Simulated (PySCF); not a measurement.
**C₃H₉N₃Si₂: density, localisation and related maps**

The calculation's input:

```
{"job": {"kind": "nmr", "xc": "PBE0", "basis": "pcSseg-1"}, "charge": 0, "multiplicity": 1}
N      0.059958     1.361955     3.539574
C     -0.076390     1.291853     2.404785
Si    -0.224010     1.233394     0.540668
N     -1.775465     0.614009     0.156736
C     -1.684012    -0.381237    -0.890601
C     -0.338435    -1.071913    -0.681921
N      0.610526    -0.080917    -0.209798
Si     2.293937    -0.478031    -0.187021
H      0.233734     2.512456    -0.004851
H     -2.627032     1.148585     0.154248
H     -2.508356    -1.095130    -0.808386
H     -1.720423     0.078327    -1.887966
H      0.019218    -1.521818    -1.611553
H     -0.447236    -1.871527     0.060767
H      2.561827    -1.580168     0.744582
H      2.970232     0.748424     0.219997
H      2.644929    -0.896232    -1.549168
```

Run with:

```sh
OMP_NUM_THREADS=1 python probes_run.py task.json out
```

Geometry: GFN2-xTB.

Computed with PBE0/pcSseg-1, SCF density, gas phase, non-relativistic (PySCF 2.14.0).

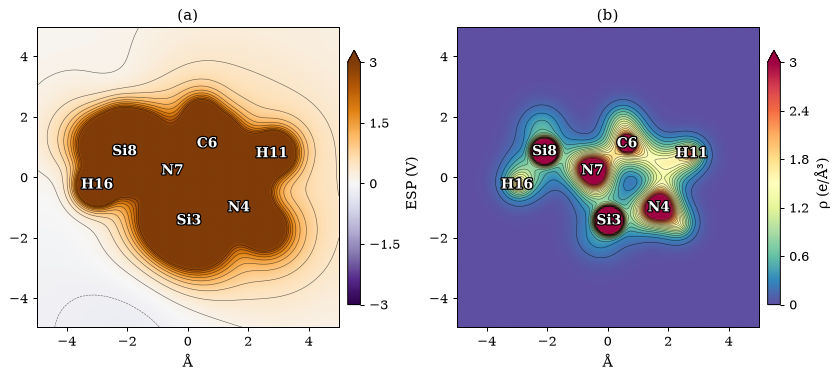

Figure 1. (a) electrostatic potential; (b) electron density on the plane of atoms N4, Si3 and N7.

**Read the bonding off the picture.**

The plane passes through Si, N, C and H nuclei. Si–N (1.71 Å): the density is about 1.1 e/Å³ at the midpoint. Si–H (1.46 Å): ρ is about 0.82 e/Å³ halfway. The potential has no marked negative region in this plane.

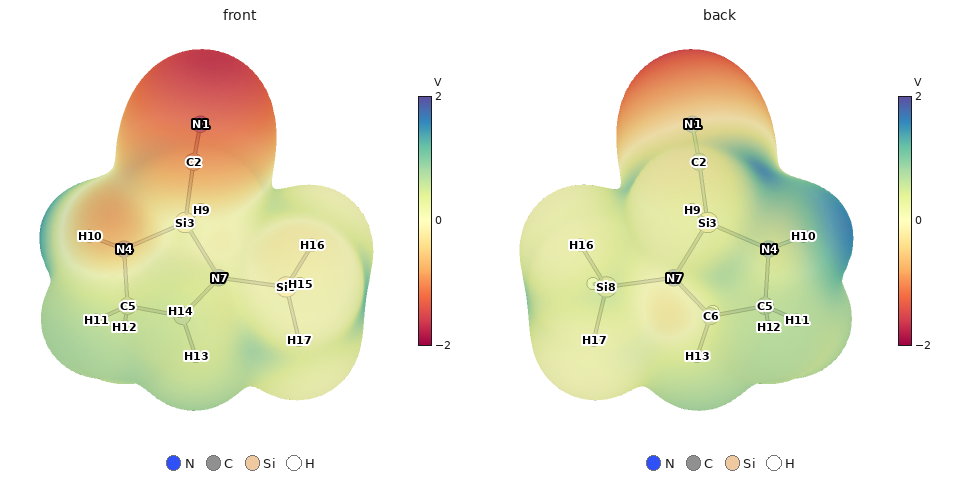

Figure 2. The molecular electrostatic potential painted on the density surface at 0.001 e/bohr³, seen from the front and from behind; red is negative and blue positive.

**Describe the electrostatic potential map.**

The most negative region (about −1.7 V) lies over N1, the most positive (about +1.6 V) over Si3 and H10. N1 is a likely acceptor of a hydrogen bond.

**How polar is the molecule by this calculation?**

Its dipole moment is 4.64 D.

Time and hardware: the PBE0/pcSseg-1 NMR shielding run behind this (17 atoms in its input) needed 2 min of wall time on one thread of Intel Xeon at 2.5 GHz, with a peak memory of 0.86 GiB. The host was shared with other jobs.
